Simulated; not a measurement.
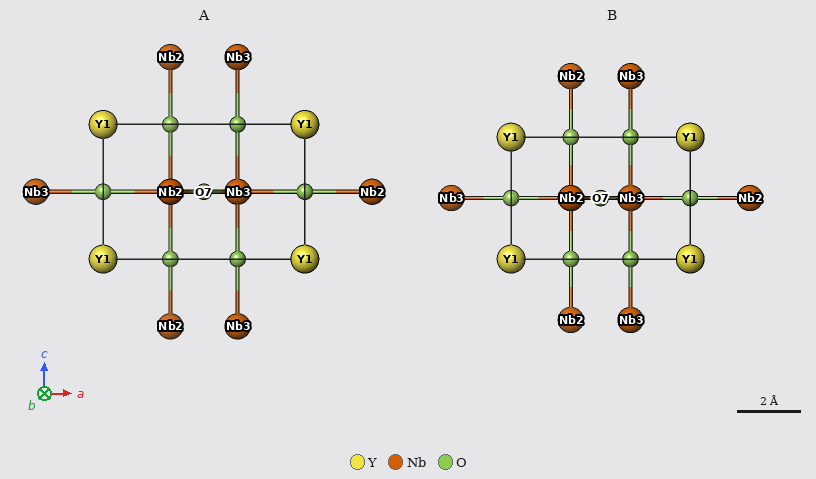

Two geometries of crystalline YNb2O5 (a generated structure, set up in P6/mmm) (coarse preliminary run), drawn at one scale. One is the start of a relaxation, the other its converged end. Style: ball-and-stick. Shown: the cell of the calculation, along the b axis.

Level of theory: DFT PBE, scalar-relativistic, plane waves, PAW. Settings: plane-wave cutoff 420 eV; k-point mesh 3 × 3 × 4; occupations gaussian; smearing width 0.1 eV; collinear spin; cell and atoms relaxed; force threshold 0.04 eV/Å; at most 70 steps.

Q: Which of the two is the end point?

A: Structure B is the relaxed one. No atom moves by more than 0.005 Å relative to the cell. The volume changes by −28.6 %, with a = b 7.480 → 6.640 Å (−11.2 %), c 4.322 → 3.915 Å (−9.4 %). Near-neighbour distances that change, for instance: Nb–O 2.159 → 1.917 Å, Nb–O 2.161 → 1.958 Å. The space group stays P6/mmm (No. 191). After 5 accepted moves (7 points after the start) the energy has fallen by 5.298 eV per cell of the calculation. All forces vanish by symmetry, so only the cell relaxes. The pressure goes from −21.01 to 0.03 GPa. At 2 points the geometry stayed and the basis and grid were re-selected for the new cell (energy shift of 27.5 meV per cell of the calculation at most each time).

Time and hardware: the PBE cell relaxation behind this (8 atoms in its input) took 1.9 min of wall time on one thread of Intel Xeon at 2.7 GHz, with a peak memory of 0.61 GiB. Command: `dft run input.yaml --threads 1 --pin off --max-ram 2560MiB --backend cpu --events-out ev --progress --plain --runs-dir out`. The host was shared with other jobs. The program was a development build.
